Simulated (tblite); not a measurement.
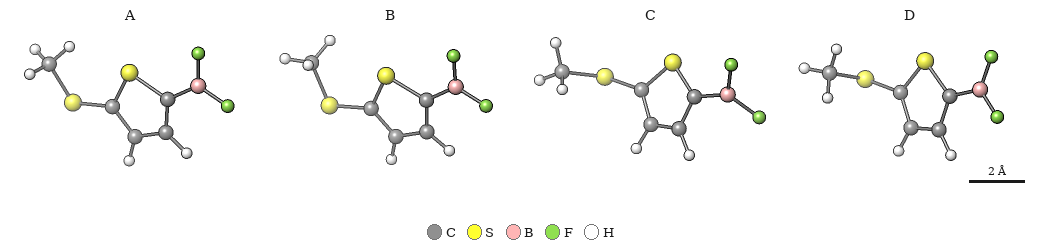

4 geometries from one relaxation of C5H5BF2S2, in shuffled order. The picture is a ball-and-stick view, seen at a tilt.

Computed with GFN2-xTB geometry optimisation, gas phase in tblite. 

Put them in the order of the run, from the start to the converged end.

Answer. C, D, A, B. They are steps 0, 67, 108, 158, at +36.1 kcal/mol, +4.11 kcal/mol, +1.43 kcal/mol relative to the last. The largest move after the best rigid fit is that of an H atom, 1.29 Å. By element the largest moves are H 1.29 Å, S 1.27 Å, C 0.79 Å, F 0.79 Å, B 0.52 Å. Among the contacts that change: C–S 1.624 → 1.746 Å, B–F 1.447 → 1.325 Å, C–S 1.818 → 1.738 Å, C–S 1.789 → 1.730 Å. Among the angles between lasting bonds that change: C–S–C 111.1° → 101.2°, C–C–S 104.0° → 111.7°, S–C–S 130.8° → 123.4°. Groups turn about C–S by about 90°, B–C by about 40°, C–S by about 35°. The energy falls by 36.1 kcal/mol in 158 geometry steps.

The GFN2-xTB geometry optimisation behind this (15 atoms in its input) took 2.4 s (wall time) on one thread of Arm Neoverse N1, with a peak memory of 0.18 GiB. The host was shared with other jobs.
